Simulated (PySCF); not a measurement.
## Electronic structure of C$_{5}$H$_{9}$BFO$_{2}$ (doublet) in real space

The calculation's input:

```
{"job": {"kind": "epr", "basis": "pcH-1"}, "charge": 0, "multiplicity": 2}
C      1.879079     0.566675     0.053072
C      0.609088    -0.148247     0.490600
C      0.317058    -1.378826    -0.370622
O     -0.909775    -1.989001    -0.024334
B     -1.883053    -1.259420     0.555554
O     -1.790946     0.068752     0.807088
C     -0.631130     0.785320     0.420968
C     -0.835654     1.371924    -0.921385
F     -0.526117     2.668604    -1.102355
H      2.066331     1.430525     0.685984
H      2.731328    -0.104662     0.122475
H      1.789708     0.907991    -0.975809
H      0.699365    -0.476655     1.531930
H      1.099109    -2.134327    -0.235098
H      0.284564    -1.094647    -1.430315
H     -2.867432    -1.801745     0.869339
H     -0.493418     1.603298     1.143903
H     -1.546864     0.990757    -1.632650
```

Command:

```sh
OMP_NUM_THREADS=1 python probes_run.py task.json out
```

Geometry: GFN2-xTB.

These are results of UKS B3LYP, pcH-1 on B C F H O, non-relativistic, mean-field spin-orbit, GIAO (PySCF), not measurements.

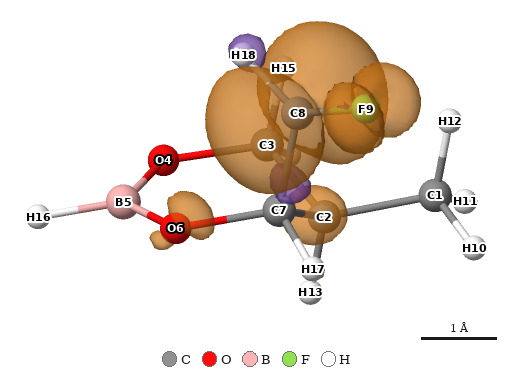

Figure 1. Isosurfaces of the spin density at +0.03 (orange) and −0.03 e/Å³ (purple), seen from one side.

Where is the unpaired spin?

Answer. The unpaired spin (1 electron) lies mostly on C8 (about 0.7) and F9 (about 0.1), in electrons by Hirshfeld's partition.

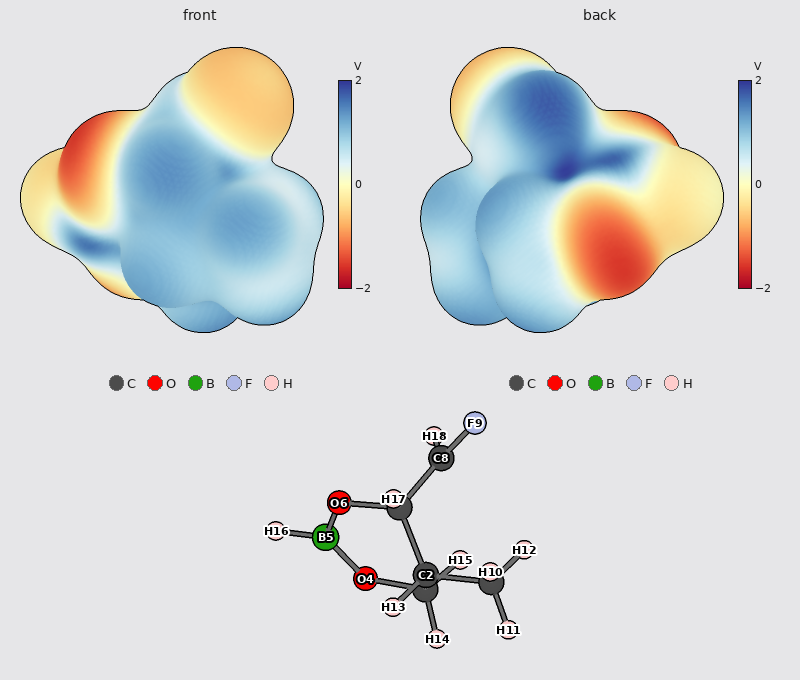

Figure 2. The electrostatic potential painted on the density surface at 0.004 e/bohr³, seen from the front and from behind; the colour scale runs from red (negative) to blue (positive). The bare structure is drawn below in the same view.

Describe the electrostatic potential map.

Answer. The most negative region (about −1.5 V) lies over O4 and O6, the most positive (about +1.8 V) over C3, B5, C8 and H18.

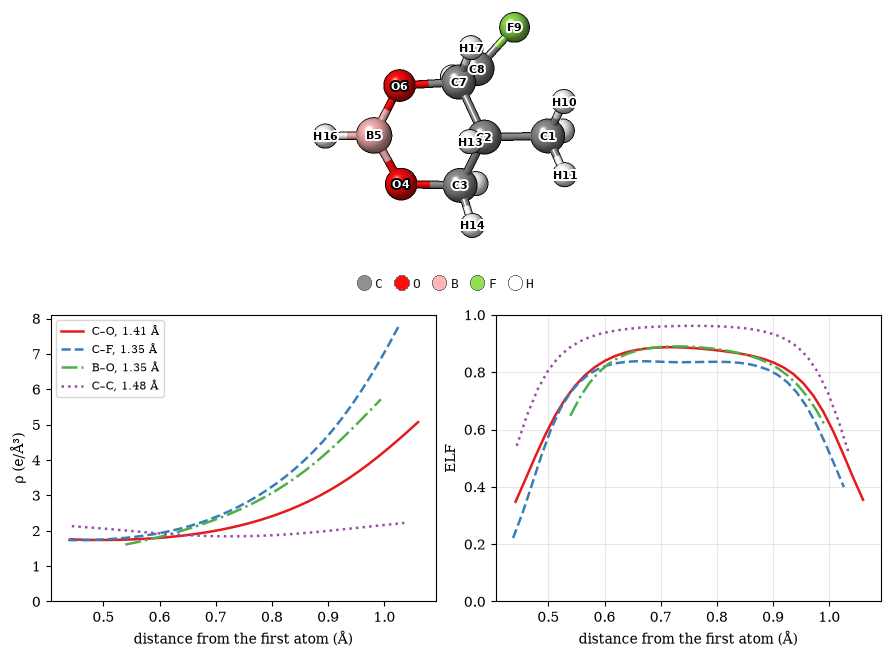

Figure 3. Electron density and ELF along straight lines between neighbouring atoms. The curves leave out the atomic cores. The structure is drawn too.

What can be read from the curves?

Answer. C–O (1.41 Å): ρ is about 2 e/Å³ halfway, with its minimum of 1.7 e/Å³ about 0.5 Å from C; the ELF peaks at about 0.90 between the atoms: a shared but strongly polarised pair.
C–F (1.35 Å): ρ at the midpoint is about 2.2 e/Å³, with its minimum of 1.7 e/Å³ about 0.5 Å from C; the ELF peaks at about 0.85 between the atoms, as expected for a shared but strongly polarised pair.
B–O (1.35 Å): the density is about 2.2 e/Å³ at the midpoint; the ELF peaks at about 0.90 between the atoms; a polar covalent bond.
C–C (1.48 Å): the density is about 1.8 e/Å³ at the midpoint; the ELF peaks at about 0.95 between the atoms, as expected for a shared electron pair.

Timing: the PySCF run behind this (18 atoms in its input) took 1.7 min (wall time) on one thread of Arm Neoverse V1, with a peak memory of 1.1 GiB. The host was shared, so the time is rough.
